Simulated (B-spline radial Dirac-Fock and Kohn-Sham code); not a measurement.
Po⁺ in the configuration [Xe] 4f14 5d10 6s2 6p3. Level of theory: the impulse approximation on Dirac–Fock orbitals (average of configuration); calculated with a B-spline radial atomic code. Open shells are averaged over j.

A figure with this caption is to be made: «Compton profiles of the subshells 2s1/2, 5d3/2, 6s1/2 and 6p3/2, per electron.» What will it show?

2s1/2: J(0) = 0.0304, half width 14 a.u., ⟨p⟩ = 33.6 a.u.; 5d3/2: J(0) = 0.196, half width 2.3 a.u., ⟨p⟩ = 3.68 a.u.; 6s1/2: J(0) = 0.842, half width 0.47 a.u., ⟨p⟩ = 1.39 a.u.; 6p3/2: J(0) = 0.669, half width 0.67 a.u., ⟨p⟩ = 1.18 a.u. Of these the tallest at pz = 0 is 6s1/2.

Here it is:

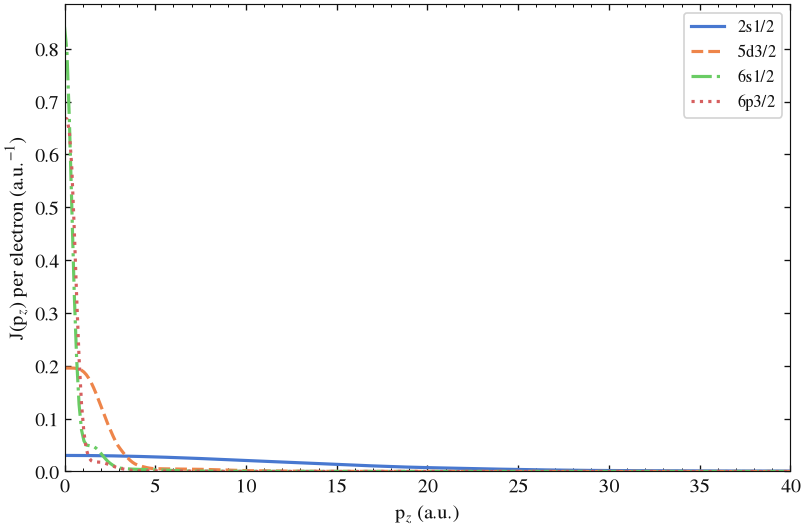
